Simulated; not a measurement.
**Molecular dynamics, with input and output: Ge2H5Cl2OF (part 1 of 5)**

- system: Ge2H5Cl2OF
- method: RHF/def2-SVP

It belongs to a series of runs on one base structure; here: dynamics from the highest image of the converged band. Figures and captions count atoms from 1; the log counts them from 0 in places.

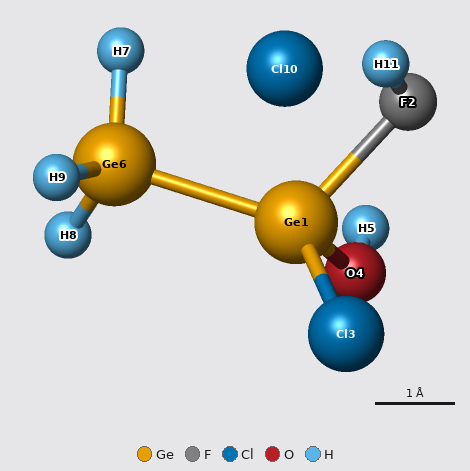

Figure 1. The input geometry (ball-and-stick view, seen at a tilt; atoms are numbered from 1 in the order of the input). Sticks mark near contacts.

Input file:
```yaml
crystal:
  periodic: [false, false, false]
  atoms:
    - { symbol: Ge, position_ang: [0.060115, -0.236379, -0.280691] }
    - { symbol: F, position_ang: [0.030489, 0.049051, 1.796766] }
    - { symbol: Cl, position_ang: [1.946277, 0.350041, -1.056668] }
    - { symbol: O, position_ang: [-0.80671, 1.28001, -0.351082] }
    - { symbol: H, position_ang: [-1.574703, 1.400017, 0.187487] }
    - { symbol: Ge, position_ang: [-1.255931, -2.154553, -1.050415] }
    - { symbol: H, position_ang: [-2.029659, -2.65301, 0.164224] }
    - { symbol: H, position_ang: [-2.221372, -1.625542, -2.118068] }
    - { symbol: H, position_ang: [-0.286611, -3.173764, -1.62353] }
    - { symbol: Cl, position_ang: [1.239611, -2.221438, 1.202047] }
    - { symbol: H, position_ang: [0.521693, -0.761131, 2.015029] }
basis:
  gaussian: { orbitals: def2-SVP }
hamiltonian:
  xc: hf
md:
  timestep: 0.5
  n_steps: 200
  ensemble: nve
  temperature: 300.0
  initial_velocities: maxwell_boltzmann
  seed: 5082
```

Run on 4 threads of Intel Xeon (Sapphire Rapids), 32 GiB of memory available, shared host.

Command:
```bash
dft run input.yaml --threads 4 --pin off --max-ram 5120MiB --backend cpu --events-out ev --progress --plain --runs-dir out
```

Log:
```
Engine: dft, x86_64-unknown-linux-gnu
Functional definition: HF
  exchange = exact_x
  correlation = 0
1576 factors; integrals over basis functions are off by at most 3.2e-4 eV
mean field evaluation 1: about -142748.2853 eV, gradient 4.2e1 eV
mean field evaluation 2: about -142748.3448 eV, gradient 4.2e1 eV
mean field evaluation 4: about -142752.3598 eV, gradient 3.5e0 eV
mean field evaluation 8: about -142752.4113 eV, gradient 4.3e-4 eV
mean field -142752.41131060 eV, -5246.0543546047 hartree, gradient 2.2e-5 eV, S^2 0.000000; 0 other end points of the search recorded, 0 dependent functions left out
the calculation of the forces begins
reference -142752.41131060 eV, -5246.0543546047 hartree; 60, 60 occupied and 93, 93 virtual orbitals, 1576 factors
md step     0: t =     0.00 fs  T =   300.0 K  F+E_penalty+E_count = -142752.41131060 eV  E_kin = 0.349002 eV  conserved = -142752.06230860 eV  (35 SCF iters)
these checks for a lower state are left out or cut short: starts, cluster_reference, orbital_swaps, neighbouring_geometries, increment
1576 factors; integrals over basis functions are off by at most 3.1e-4 eV
mean field evaluation 16: about -142752.4086 eV, gradient 4.3e-3 eV
mean field -142752.40860541 eV, -5246.0542551911 hartree, gradient 6.0e-5 eV, S^2 0.000000; 0 other end points of the search recorded, 0 dependent functions left out
the calculation of the forces begins
reference -142752.40860541 eV, -5246.0542551911 hartree; 60, 60 occupied and 93, 93 virtual orbitals, 1576 factors
md step     1: t =     0.50 fs  T =   297.7 K  F+E_penalty+E_count = -142752.40860541 eV  E_kin = 0.346335 eV  conserved = -142752.06227064 eV  (37 SCF iters)
[... from here on the SCF iterations and repeated set-up lines of each step are left out, up to the last step ...]
md step     2: t =     1.00 fs  T =   291.3 K  F+E_penalty+E_count = -142752.40104433 eV  E_kin = 0.338896 eV  conserved = -142752.06214807 eV  (37 SCF iters)
md step     3: t =     1.50 fs  T =   282.4 K  F+E_penalty+E_count = -142752.39058132 eV  E_kin = 0.328584 eV  conserved = -142752.06199712 eV  (37 SCF iters)
md step     4: t =     2.00 fs  T =   273.1 K  F+E_penalty+E_count = -142752.37960513 eV  E_kin = 0.317725 eV  conserved = -142752.06188055 eV  (37 SCF iters)
md step     5: t =     2.50 fs  T =   264.9 K  F+E_penalty+E_count = -142752.36995445 eV  E_kin = 0.308112 eV  conserved = -142752.06184223 eV  (36 SCF iters)
md step     6: t =     3.00 fs  T =   258.2 K  F+E_penalty+E_count = -142752.36223255 eV  E_kin = 0.300343 eV  conserved = -142752.06188993 eV  (37 SCF iters)
md step     7: t =     3.50 fs  T =   252.5 K  F+E_penalty+E_count = -142752.35569686 eV  E_kin = 0.293706 eV  conserved = -142752.06199047 eV  (37 SCF iters)
md step     8: t =     4.00 fs  T =   246.4 K  F+E_penalty+E_count = -142752.34878627 eV  E_kin = 0.286703 eV  conserved = -142752.06208329 eV  (37 SCF iters)
md step     9: t =     4.50 fs  T =   238.9 K  F+E_penalty+E_count = -142752.34006290 eV  E_kin = 0.277952 eV  conserved = -142752.06211114 eV  (36 SCF iters)
md step    10: t =     5.00 fs  T =   229.5 K  F+E_penalty+E_count = -142752.32908670 eV  E_kin = 0.267032 eV  conserved = -142752.06205506 eV  (36 SCF iters)
md step    11: t =     5.50 fs  T =   219.0 K  F+E_penalty+E_count = -142752.31669248 eV  E_kin = 0.254742 eV  conserved = -142752.06195013 eV  (36 SCF iters)
md step    12: t =     6.00 fs  T =   208.5 K  F+E_penalty+E_count = -142752.30444922 eV  E_kin = 0.242584 eV  conserved = -142752.06186534 eV  (36 SCF iters)
md step    13: t =     6.50 fs  T =   199.2 K  F+E_penalty+E_count = -142752.29363879 eV  E_kin = 0.231789 eV  conserved = -142752.06184959 eV  (37 SCF iters)
md step    14: t =     7.00 fs  T =   191.4 K  F+E_penalty+E_count = -142752.28451124 eV  E_kin = 0.222614 eV  conserved = -142752.06189774 eV  (37 SCF iters)
md step    15: t =     7.50 fs  T =   184.3 K  F+E_penalty+E_count = -142752.27635092 eV  E_kin = 0.214392 eV  conserved = -142752.06195879 eV  (37 SCF iters)
md step    16: t =     8.00 fs  T =   177.3 K  F+E_penalty+E_count = -142752.26823171 eV  E_kin = 0.206252 eV  conserved = -142752.06198008 eV  (36 SCF iters)
md step    17: t =     8.50 fs  T =   170.1 K  F+E_penalty+E_count = -142752.25981736 eV  E_kin = 0.197874 eV  conserved = -142752.06194357 eV  (37 SCF iters)
md step    18: t =     9.00 fs  T =   163.1 K  F+E_penalty+E_count = -142752.25164775 eV  E_kin = 0.189776 eV  conserved = -142752.06187219 eV  (37 SCF iters)
md step    19: t =     9.50 fs  T =   157.3 K  F+E_penalty+E_count = -142752.24481267 eV  E_kin = 0.183005 eV  conserved = -142752.06180767 eV  (37 SCF iters)
md step    20: t =    10.00 fs  T =   153.5 K  F+E_penalty+E_count = -142752.24031767 eV  E_kin = 0.178534 eV  conserved = -142752.06178390 eV  (37 SCF iters)
md step    21: t =    10.50 fs  T =   151.9 K  F+E_penalty+E_count = -142752.23854369 eV  E_kin = 0.176731 eV  conserved = -142752.06181298 eV  (38 SCF iters)
md step    22: t =    11.00 fs  T =   152.3 K  F+E_penalty+E_count = -142752.23906224 eV  E_kin = 0.177184 eV  conserved = -142752.06187843 eV  (37 SCF iters)
md step    23: t =    11.50 fs  T =   153.8 K  F+E_penalty+E_count = -142752.24088777 eV  E_kin = 0.178944 eV  conserved = -142752.06194371 eV  (37 SCF iters)
md step    24: t =    12.00 fs  T =   155.7 K  F+E_penalty+E_count = -142752.24304355 eV  E_kin = 0.181074 eV  conserved = -142752.06196950 eV  (37 SCF iters)
md step    25: t =    12.50 fs  T =   157.5 K  F+E_penalty+E_count = -142752.24516637 eV  E_kin = 0.183230 eV  conserved = -142752.06193615 eV  (37 SCF iters)
md step    26: t =    13.00 fs  T =   159.8 K  F+E_penalty+E_count = -142752.24779560 eV  E_kin = 0.185934 eV  conserved = -142752.06186168 eV  (37 SCF iters)
md step    27: t =    13.50 fs  T =   163.6 K  F+E_penalty+E_count = -142752.25207837 eV  E_kin = 0.190279 eV  conserved = -142752.06179977 eV  (37 SCF iters)
md step    28: t =    14.00 fs  T =   169.5 K  F+E_penalty+E_count = -142752.25894125 eV  E_kin = 0.197133 eV  conserved = -142752.06180830 eV  (37 SCF iters)
md step    29: t =    14.50 fs  T =   177.3 K  F+E_penalty+E_count = -142752.26821172 eV  E_kin = 0.206305 eV  conserved = -142752.06190687 eV  (37 SCF iters)
md step    30: t =    15.00 fs  T =   185.9 K  F+E_penalty+E_count = -142752.27834375 eV  E_kin = 0.216291 eV  conserved = -142752.06205312 eV  (36 SCF iters)
md step    31: t =    15.50 fs  T =   193.3 K  F+E_penalty+E_count = -142752.28705857 eV  E_kin = 0.224889 eV  conserved = -142752.06216990 eV  (36 SCF iters)
md step    32: t =    16.00 fs  T =   198.0 K  F+E_penalty+E_count = -142752.29251658 eV  E_kin = 0.230320 eV  conserved = -142752.06219674 eV  (37 SCF iters)
md step    33: t =    16.50 fs  T =   199.5 K  F+E_penalty+E_count = -142752.29425506 eV  E_kin = 0.232131 eV  conserved = -142752.06212425 eV  (36 SCF iters)
md step    34: t =    17.00 fs  T =   198.9 K  F+E_penalty+E_count = -142752.29335327 eV  E_kin = 0.231360 eV  conserved = -142752.06199286 eV  (36 SCF iters)
md step    35: t =    17.50 fs  T =   197.7 K  F+E_penalty+E_count = -142752.29182951 eV  E_kin = 0.229964 eV  conserved = -142752.06186514 eV  (36 SCF iters)
md step    36: t =    18.00 fs  T =   197.6 K  F+E_penalty+E_count = -142752.29167414 eV  E_kin = 0.229880 eV  conserved = -142752.06179462 eV  (37 SCF iters)
md step    37: t =    18.50 fs  T =   199.6 K  F+E_penalty+E_count = -142752.29399249 eV  E_kin = 0.232184 eV  conserved = -142752.06180842 eV  (37 SCF iters)
md step    38: t =    19.00 fs  T =   203.4 K  F+E_penalty+E_count = -142752.29857371 eV  E_kin = 0.236675 eV  conserved = -142752.06189831 eV  (37 SCF iters)
md step    39: t =    19.50 fs  T =   208.0 K  F+E_penalty+E_count = -142752.30401960 eV  E_kin = 0.241995 eV  conserved = -142752.06202450 eV  (37 SCF iters)
md step    40: t =    20.00 fs  T =   211.7 K  F+E_penalty+E_count = -142752.30837456 eV  E_kin = 0.246244 eV  conserved = -142752.06213012 eV  (36 SCF iters)
md step    41: t =    20.50 fs  T =   213.0 K  F+E_penalty+E_count = -142752.31001558 eV  E_kin = 0.247849 eV  conserved = -142752.06216670 eV  (37 SCF iters)
md step    42: t =    21.00 fs  T =   211.7 K  F+E_penalty+E_count = -142752.30839556 eV  E_kin = 0.246273 eV  conserved = -142752.06212228 eV  (37 SCF iters)
md step    43: t =    21.50 fs  T =   208.2 K  F+E_penalty+E_count = -142752.30421281 eV  E_kin = 0.242180 eV  conserved = -142752.06203256 eV  (37 SCF iters)
md step    44: t =    22.00 fs  T =   203.6 K  F+E_penalty+E_count = -142752.29885713 eV  E_kin = 0.236898 eV  conserved = -142752.06195912 eV  (37 SCF iters)
md step    45: t =    22.50 fs  T =   199.0 K  F+E_penalty+E_count = -142752.29348467 eV  E_kin = 0.231543 eV  conserved = -142752.06194196 eV  (37 SCF iters)
md step    46: t =    23.00 fs  T =   194.6 K  F+E_penalty+E_count = -142752.28840733 eV  E_kin = 0.226436 eV  conserved = -142752.06197159 eV  (37 SCF iters)
md step    47: t =    23.50 fs  T =   190.2 K  F+E_penalty+E_count = -142752.28322015 eV  E_kin = 0.221216 eV  conserved = -142752.06200391 eV  (37 SCF iters)
md step    48: t =    24.00 fs  T =   185.2 K  F+E_penalty+E_count = -142752.27745557 eV  E_kin = 0.215455 eV  conserved = -142752.06200072 eV  (37 SCF iters)
md step    49: t =    24.50 fs  T =   179.8 K  F+E_penalty+E_count = -142752.27116674 eV  E_kin = 0.209210 eV  conserved = -142752.06195694 eV  (38 SCF iters)
md step    50: t =    25.00 fs  T =   174.6 K  F+E_penalty+E_count = -142752.26502647 eV  E_kin = 0.203130 eV  conserved = -142752.06189670 eV  (38 SCF iters)
md step    51: t =    25.50 fs  T =   170.3 K  F+E_penalty+E_count = -142752.25997066 eV  E_kin = 0.198118 eV  conserved = -142752.06185259 eV  (36 SCF iters)
md step    52: t =    26.00 fs  T =   167.5 K  F+E_penalty+E_count = -142752.25668103 eV  E_kin = 0.194831 eV  conserved = -142752.06185000 eV  (36 SCF iters)
md step    53: t =    26.50 fs  T =   166.2 K  F+E_penalty+E_count = -142752.25518731 eV  E_kin = 0.193292 eV  conserved = -142752.06189516 eV  (36 SCF iters)
md step    54: t =    27.00 fs  T =   165.7 K  F+E_penalty+E_count = -142752.25477238 eV  E_kin = 0.192801 eV  conserved = -142752.06197140 eV  (37 SCF iters)
md step    55: t =    27.50 fs  T =   165.2 K  F+E_penalty+E_count = -142752.25424752 eV  E_kin = 0.192206 eV  conserved = -142752.06204160 eV  (37 SCF iters)
md step    56: t =    28.00 fs  T =   163.7 K  F+E_penalty+E_count = -142752.25254475 eV  E_kin = 0.190483 eV  conserved = -142752.06206161 eV  (37 SCF iters)
md step    57: t =    28.50 fs  T =   161.1 K  F+E_penalty+E_count = -142752.24939426 eV  E_kin = 0.187388 eV  conserved = -142752.06200657 eV  (37 SCF iters)
md step    58: t =    29.00 fs  T =   158.0 K  F+E_penalty+E_count = -142752.24568180 eV  E_kin = 0.183785 eV  conserved = -142752.06189661 eV  (37 SCF iters)
md step    59: t =    29.50 fs  T =   155.9 K  F+E_penalty+E_count = -142752.24311491 eV  E_kin = 0.181319 eV  conserved = -142752.06179634 eV  (37 SCF iters)
md step    60: t =    30.00 fs  T =   156.0 K  F+E_penalty+E_count = -142752.24322581 eV  E_kin = 0.181449 eV  conserved = -142752.06177691 eV  (36 SCF iters)
md step    61: t =    30.50 fs  T =   158.5 K  F+E_penalty+E_count = -142752.24630724 eV  E_kin = 0.184447 eV  conserved = -142752.06186019 eV  (37 SCF iters)
md step    62: t =    31.00 fs  T =   162.5 K  F+E_penalty+E_count = -142752.25109366 eV  E_kin = 0.189096 eV  conserved = -142752.06199812 eV  (37 SCF iters)
md step    63: t =    31.50 fs  T =   166.2 K  F+E_penalty+E_count = -142752.25549309 eV  E_kin = 0.193387 eV  conserved = -142752.06210628 eV  (36 SCF iters)
md step    64: t =    32.00 fs  T =   168.3 K  F+E_penalty+E_count = -142752.25787277 eV  E_kin = 0.195752 eV  conserved = -142752.06212086 eV  (36 SCF iters)
md step    65: t =    32.50 fs  T =   168.5 K  F+E_penalty+E_count = -142752.25804296 eV  E_kin = 0.196010 eV  conserved = -142752.06203343 eV  (36 SCF iters)
md step    66: t =    33.00 fs  T =   168.1 K  F+E_penalty+E_count = -142752.25739105 eV  E_kin = 0.195501 eV  conserved = -142752.06188998 eV  (36 SCF iters)
md step    67: t =    33.50 fs  T =   168.8 K  F+E_penalty+E_count = -142752.25816919 eV  E_kin = 0.196405 eV  conserved = -142752.06176443 eV  (37 SCF iters)
md step    68: t =    34.00 fs  T =   172.4 K  F+E_penalty+E_count = -142752.26233530 eV  E_kin = 0.200610 eV  conserved = -142752.06172509 eV  (37 SCF iters)
md step    69: t =    34.50 fs  T =   179.4 K  F+E_penalty+E_count = -142752.27049313 eV  E_kin = 0.208692 eV  conserved = -142752.06180072 eV  (36 SCF iters)
md step    70: t =    35.00 fs  T =   188.7 K  F+E_penalty+E_count = -142752.28145226 eV  E_kin = 0.219489 eV  conserved = -142752.06196283 eV  (37 SCF iters)
md step    71: t =    35.50 fs  T =   198.2 K  F+E_penalty+E_count = -142752.29268140 eV  E_kin = 0.230547 eV  conserved = -142752.06213468 eV  (37 SCF iters)
md step    72: t =    36.00 fs  T =   205.7 K  F+E_penalty+E_count = -142752.30149780 eV  E_kin = 0.239267 eV  conserved = -142752.06223067 eV  (37 SCF iters)
md step    73: t =    36.50 fs  T =   209.9 K  F+E_penalty+E_count = -142752.30638925 eV  E_kin = 0.244185 eV  conserved = -142752.06220421 eV  (37 SCF iters)
md step    74: t =    37.00 fs  T =   211.2 K  F+E_penalty+E_count = -142752.30771897 eV  E_kin = 0.245640 eV  conserved = -142752.06207940 eV  (37 SCF iters)
md step    75: t =    37.50 fs  T =   211.0 K  F+E_penalty+E_count = -142752.30735908 eV  E_kin = 0.245423 eV  conserved = -142752.06193647 eV  (37 SCF iters)
md step    76: t =    38.00 fs  T =   211.1 K  F+E_penalty+E_count = -142752.30747634 eV  E_kin = 0.245619 eV  conserved = -142752.06185770 eV  (36 SCF iters)
md step    77: t =    38.50 fs  T =   212.7 K  F+E_penalty+E_count = -142752.30928762 eV  E_kin = 0.247415 eV  conserved = -142752.06187293 eV  (37 SCF iters)
md step    78: t =    39.00 fs  T =   215.5 K  F+E_penalty+E_count = -142752.31260121 eV  E_kin = 0.250654 eV  conserved = -142752.06194739 eV  (37 SCF iters)
md step    79: t =    39.50 fs  T =   218.6 K  F+E_penalty+E_count = -142752.31630827 eV  E_kin = 0.254286 eV  conserved = -142752.06202238 eV  (37 SCF iters)
md step    80: t =    40.00 fs  T =   221.1 K  F+E_penalty+E_count = -142752.31926600 eV  E_kin = 0.257207 eV  conserved = -142752.06205920 eV  (36 SCF iters)
md step    81: t =    40.50 fs  T =   222.5 K  F+E_penalty+E_count = -142752.32090556 eV  E_kin = 0.258851 eV  conserved = -142752.06205442 eV  (37 SCF iters)
md step    82: t =    41.00 fs  T =   222.9 K  F+E_penalty+E_count = -142752.32131561 eV  E_kin = 0.259290 eV  conserved = -142752.06202512 eV  (37 SCF iters)
md step    83: t =    41.50 fs  T =   222.6 K  F+E_penalty+E_count = -142752.32099546 eV  E_kin = 0.259007 eV  conserved = -142752.06198881 eV  (37 SCF iters)
md step    84: t =    42.00 fs  T =   222.3 K  F+E_penalty+E_count = -142752.32057188 eV  E_kin = 0.258616 eV  conserved = -142752.06195613 eV  (37 SCF iters)
md step    85: t =    42.50 fs  T =   222.3 K  F+E_penalty+E_count = -142752.32059775 eV  E_kin = 0.258661 eV  conserved = -142752.06193722 eV  (36 SCF iters)
md step    86: t =    43.00 fs  T =   223.0 K  F+E_penalty+E_count = -142752.32137390 eV  E_kin = 0.259430 eV  conserved = -142752.06194375 eV  (37 SCF iters)
md step    87: t =    43.50 fs  T =   224.2 K  F+E_penalty+E_count = -142752.32277855 eV  E_kin = 0.260800 eV  conserved = -142752.06197857 eV  (37 SCF iters)
md step    88: t =    44.00 fs  T =   225.4 K  F+E_penalty+E_count = -142752.32425956 eV  E_kin = 0.262239 eV  conserved = -142752.06202092 eV  (37 SCF iters)
md step    89: t =    44.50 fs  T =   226.2 K  F+E_penalty+E_count = -142752.32516375 eV  E_kin = 0.263128 eV  conserved = -142752.06203588 eV  (38 SCF iters)
md step    90: t =    45.00 fs  T =   226.3 K  F+E_penalty+E_count = -142752.32525288 eV  E_kin = 0.263247 eV  conserved = -142752.06200578 eV  (37 SCF iters)
md step    91: t =    45.50 fs  T =   226.1 K  F+E_penalty+E_count = -142752.32494821 eV  E_kin = 0.262995 eV  conserved = -142752.06195272 eV  (37 SCF iters)
md step    92: t =    46.00 fs  T =   226.2 K  F+E_penalty+E_count = -142752.32501154 eV  E_kin = 0.263094 eV  conserved = -142752.06191716 eV  (37 SCF iters)
md step    93: t =    46.50 fs  T =   227.0 K  F+E_penalty+E_count = -142752.32596019 eV  E_kin = 0.264043 eV  conserved = -142752.06191760 eV  (37 SCF iters)
md step    94: t =    47.00 fs  T =   228.5 K  F+E_penalty+E_count = -142752.32779674 eV  E_kin = 0.265861 eV  conserved = -142752.06193534 eV  (37 SCF iters)
md step    95: t =    47.50 fs  T =   230.7 K  F+E_penalty+E_count = -142752.33027291 eV  E_kin = 0.268333 eV  conserved = -142752.06193949 eV  (37 SCF iters)
md step    96: t =    48.00 fs  T =   233.3 K  F+E_penalty+E_count = -142752.33333519 eV  E_kin = 0.271415 eV  conserved = -142752.06192053 eV  (37 SCF iters)
md step    97: t =    48.50 fs  T =   236.7 K  F+E_penalty+E_count = -142752.33726829 eV  E_kin = 0.275371 eV  conserved = -142752.06189756 eV  (37 SCF iters)
md step    98: t =    49.00 fs  T =   241.1 K  F+E_penalty+E_count = -142752.34240945 eV  E_kin = 0.280508 eV  conserved = -142752.06190146 eV  (37 SCF iters)
md step    99: t =    49.50 fs  T =   246.5 K  F+E_penalty+E_count = -142752.34869663 eV  E_kin = 0.286750 eV  conserved = -142752.06194703 eV  (36 SCF iters)
md step   100: t =    50.00 fs  T =   252.2 K  F+E_penalty+E_count = -142752.35544596 eV  E_kin = 0.293426 eV  conserved = -142752.06201988 eV  (37 SCF iters)
md step   101: t =    50.50 fs  T =   257.4 K  F+E_penalty+E_count = -142752.36157044 eV  E_kin = 0.299488 eV  conserved = -142752.06208218 eV  (37 SCF iters)
md step   102: t =    51.00 fs  T =   261.4 K  F+E_penalty+E_count = -142752.36614879 eV  E_kin = 0.304052 eV  conserved = -142752.06209649 eV  (37 SCF iters)
md step   103: t =    51.50 fs  T =   263.8 K  F+E_penalty+E_count = -142752.36898611 eV  E_kin = 0.306935 eV  conserved = -142752.06205154 eV  (38 SCF iters)
md step   104: t =    52.00 fs  T =   265.4 K  F+E_penalty+E_count = -142752.37077569 eV  E_kin = 0.308804 eV  conserved = -142752.06197215 eV  (38 SCF iters)
md step   105: t =    52.50 fs  T =   267.2 K  F+E_penalty+E_count = -142752.37272541 eV  E_kin = 0.310823 eV  conserved = -142752.06190234 eV  (37 SCF iters)
md step   106: t =    53.00 fs  T =   269.9 K  F+E_penalty+E_count = -142752.37588873 eV  E_kin = 0.314010 eV  conserved = -142752.06187874 eV  (37 SCF iters)
md step   107: t =    53.50 fs  T =   273.9 K  F+E_penalty+E_count = -142752.38059980 eV  E_kin = 0.318686 eV  conserved = -142752.06191395 eV  (37 SCF iters)
md step   108: t =    54.00 fs  T =   278.8 K  F+E_penalty+E_count = -142752.38628492 eV  E_kin = 0.324294 eV  conserved = -142752.06199050 eV  (37 SCF iters)
md step   109: t =    54.50 fs  T =   283.4 K  F+E_penalty+E_count = -142752.39173661 eV  E_kin = 0.329669 eV  conserved = -142752.06206778 eV  (37 SCF iters)
md step   110: t =    55.00 fs  T =   286.8 K  F+E_penalty+E_count = -142752.39575850 eV  E_kin = 0.333660 eV  conserved = -142752.06209870 eV  (37 SCF iters)
md step   111: t =    55.50 fs  T =   288.7 K  F+E_penalty+E_count = -142752.39789335 eV  E_kin = 0.335835 eV  conserved = -142752.06205832 eV  (37 SCF iters)
```

Cost: the run behind this (11 atoms in its input) took 8 min of wall time on 4 threads of Intel Xeon Platinum 8488C (Sapphire Rapids). The machine was shared, and the program was a development build.
